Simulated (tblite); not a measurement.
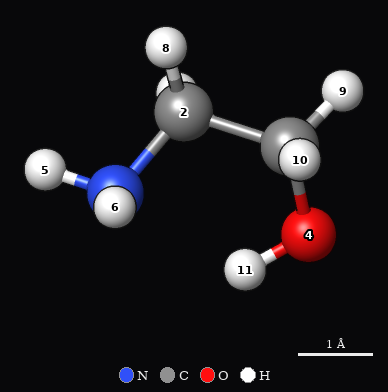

C2H7NO, before the relaxation. A ball-and-stick model, seen face on.

Level of theory: GFN2-xTB geometry optimisation, gas phase in tblite 0.8.0.

```xyz
11

N    -1.0287   -0.8880    0.3386
C    -0.5013    0.4718    0.1356
C     0.9949    0.4953    0.5334
O     1.6796   -0.5241   -0.1778
H    -2.0198   -0.8922    0.0658
H    -1.0382   -1.1100    1.3330
H    -0.6018    0.7249   -0.9182
H    -1.0568    1.1990    0.7394
H     1.4408    1.4581    0.2715
H     1.1121    0.3285    1.6082
H     1.0245   -1.2606   -0.2461
```

### Where does the relaxation end?

H11 moves most after the best rigid fit: 0.078 Å. By element the largest moves are H 0.078 Å, O 0.057 Å, N 0.050 Å, C 0.035 Å. Some distances before and after: O4–H11 0.988 → 0.968 Å, C2–C3 1.548 → 1.530 Å, C3–O4 1.419 → 1.402 Å, N1–C2 1.473 → 1.457 Å. Among the angles between lasting bonds that change: H5–N1–H6 104.4° → 107.9°, N1–C2–H8 110.8° → 114.0°, C2–N1–H5 108.2° → 110.9°. The energy falls by 1.24 kcal/mol in 38 geometry steps.

History of the run:

```
step  E − E(0), kcal/mol
   0                0.00
   1               -0.57
   2               -0.71
   3               -0.92
   4               -1.02
   5               -1.08
   6               -1.11
   7               -1.14
   8               -1.15
   9               -1.16
  10               -1.17
  11               -1.18
  13               -1.19
  14               -1.20
  16               -1.20
  17               -1.21
  19               -1.21
  20               -1.21
  22               -1.22
  23               -1.22
  25               -1.22
  26               -1.22
  28               -1.23
  29               -1.23
  31               -1.23
  32               -1.23
  34               -1.24
  35               -1.24
  37               -1.24
  38               -1.24
```

Final geometry:

```xyz
11

N    -1.0415   -0.8598    0.3785
C    -0.5128    0.4793    0.1523
C     0.9725    0.4717    0.5193
O     1.6718   -0.4907   -0.2231
H    -1.9904   -0.9364    0.0314
H    -1.0557   -1.0689    1.3722
H    -0.6164    0.6999   -0.9129
H    -1.0270    1.2670    0.7257
H     1.4270    1.4407    0.3018
H     1.0772    0.2708    1.5981
H     1.1006   -1.2709   -0.2599
```

After the run, drawn alike:

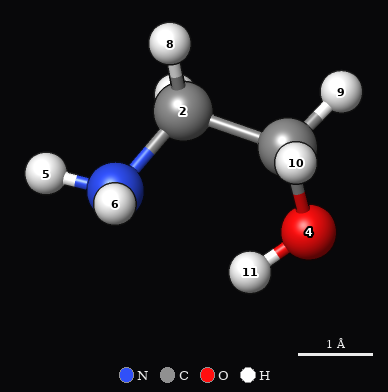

Run time: the GFN2-xTB geometry optimisation behind this (11 atoms in its input) took 0.12 s of wall time on one thread of Arm Neoverse V1, with a peak memory of 0.18 GiB. The host was shared with other jobs, which can slow a run.
